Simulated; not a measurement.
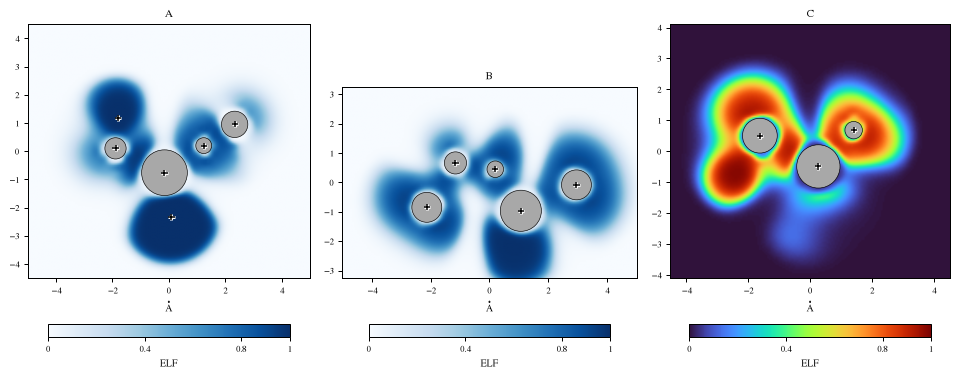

The ELF of 3 systems, each on a plane through atoms (crosses mark nuclei in the plane; grey discs cover the cores).

These are results of RKS PBE0-D4/def2-TZVPP, not measurements.

System 1: H$_{4}$OS$_{2}$Si (SMILES O[SiH](S)S), the plane of atoms O1, Si2 and S3. Geometry: PBE0-D4/def2-TZVP.

| atom | x (Å) | y (Å) | z (Å) |
| --- | --- | --- | --- |
| O | -0.8089 | 1.4568 | -0.7514 |
| Si | 0.0708 | 0.5212 | 0.2616 |
| S | 1.6173 | -0.3613 | -0.9174 |
| S | -1.0033 | -1.0021 | 1.2983 |
| H | -1.2275 | 1.0387 | -1.5060 |
| H | 0.5509 | 1.4369 | 1.3137 |
| H | 1.9105 | -1.3027 | -0.0057 |
| H | -1.0174 | -1.8447 | 0.2512 |

System 2: CH$_{2}$Cl$_{2}$OSi, the plane of atoms C2, O3 and Si4. Geometry: PBE0-D4/def2-TZVP.

```yaml
atoms:
  - { symbol: Cl, position_ang: [-0.3967, -1.9463, 0.8217] }
  - { symbol: C, position_ang: [0.6490, -0.5108, 0.5349] }
  - { symbol: O, position_ang: [0.0572, 0.4627, -0.2305] }
  - { symbol: Si, position_ang: [-1.4497, 0.5243, -0.9245] }
  - { symbol: Cl, position_ang: [-1.2319, 2.4053, -1.8057] }
  - { symbol: H, position_ang: [0.8911, -0.1162, 1.5210] }
  - { symbol: H, position_ang: [1.5422, -0.8869, 0.0373] }
```

System 3: CH$_{6}$AlBO (SMILES B[O][AlH][CH3]), the plane of atoms O2, Al3 and C4. Geometry: PBE0-D4/def2-TZVP.

```yaml
atoms:
  - { symbol: B, position_ang: [-0.6450, 2.2445, 0.6022] }
  - { symbol: O, position_ang: [0.0381, 1.1503, 0.2754] }
  - { symbol: Al, position_ang: [0.9066, -0.2388, -0.1408] }
  - { symbol: C, position_ang: [-0.0571, -1.8937, -0.4460] }
  - { symbol: H, position_ang: [-1.0483, 2.9777, -0.2654] }
  - { symbol: H, position_ang: [-0.8565, 2.4917, 1.7629] }
  - { symbol: H, position_ang: [2.4726, -0.0599, -0.2480] }
  - { symbol: H, position_ang: [-1.1332, -1.7831, -0.2955] }
  - { symbol: H, position_ang: [0.2997, -2.6826, 0.2243] }
  - { symbol: H, position_ang: [0.1061, -2.2573, -1.4660] }
```

Question: Match each panel to its system.

Answer: Panel A is system 3, CH$_{6}$AlBO: the plane holds B, O, Al, C and H. B–O (1.33 Å): the ELF peaks at about 0.90 between the atoms, as expected for a polar covalent bond. Panel B is system 2, CH$_{2}$Cl$_{2}$OSi: the plane holds Cl, C, O and Si. C–O (1.37 Å): the ELF peaks at about 0.90 between the atoms: a polar covalent bond. Panel C is system 1, H$_{4}$OS$_{2}$Si: the plane holds O, Si and S. Si–O (1.64 Å): the ELF peaks at about 0.85 between the atoms (a polar covalent bond).

Time and hardware: 3 timed runs behind this (PBE0-D4/def2-TZVPP single point; inputs of 7 to 10 atoms) took 3.3 to 4.7 s of wall time each, on 2 threads of Arm Neoverse V1 or Arm Neoverse V2. Launch command: `dft run in.yaml --threads 2 --pin off --events-out ev --progress --plain --max-ram 4352MiB`. The hosts were shared, and the program was a development build.
